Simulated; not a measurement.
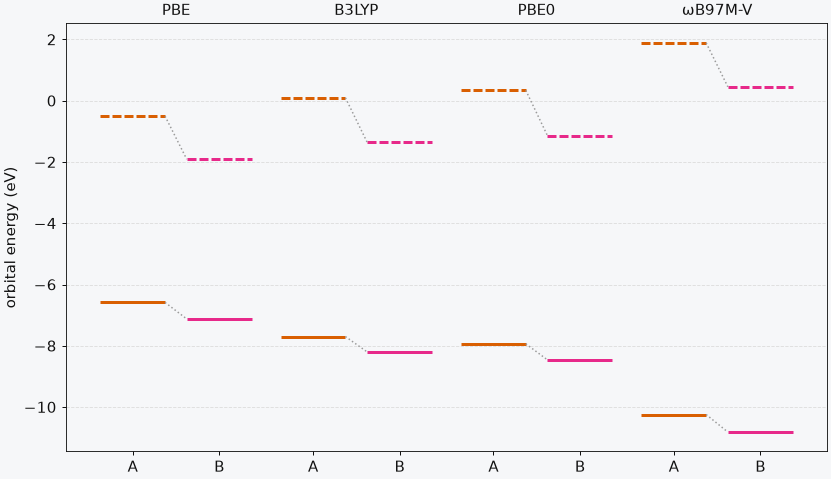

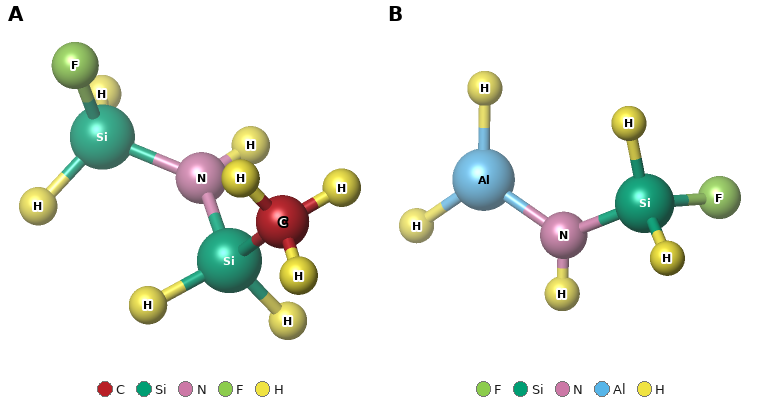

One change: A, CH₈FNSi₂ (SMILES C[SiH2]N[SiH2]F), becomes B, AlSiNH₅F (SMILES F[SiH2][NH][AlH2]). CH₅Si (bound through Si) on N is replaced by AlH₂. HOMO (solid) and LUMO (dashed) computed in def2-TZVPP at PBE0-D4/def2-TZVP geometries, both minima by their frequencies, gas phase. Empty levels above zero depend strongly on the basis.

### What does the change do to HOMO and LUMO?

PBE: the HOMO falls by 0.54 eV, the LUMO falls by 1.41 eV, and the separation goes from 6.08 to 5.21 eV. B3LYP: the HOMO falls by 0.50 eV, the LUMO falls by 1.45 eV, and the separation goes from 7.79 to 6.85 eV. PBE0: the HOMO falls by 0.53 eV, the LUMO falls by 1.48 eV, and the separation goes from 8.27 to 7.32 eV. ωB97M-V: the HOMO falls by 0.57 eV, the LUMO falls by 1.43 eV, and the separation goes from 12.13 to 11.27 eV.

### Do the functionals agree on the effect?

They agree on the direction for both levels; the HOMO shift lies between −0.57 and −0.50 eV and the LUMO shift between −1.48 and −1.41 eV, while the separations themselves differ by up to 6.1 eV between functionals.

Known limits of this run: one conformer of each flexible molecule.
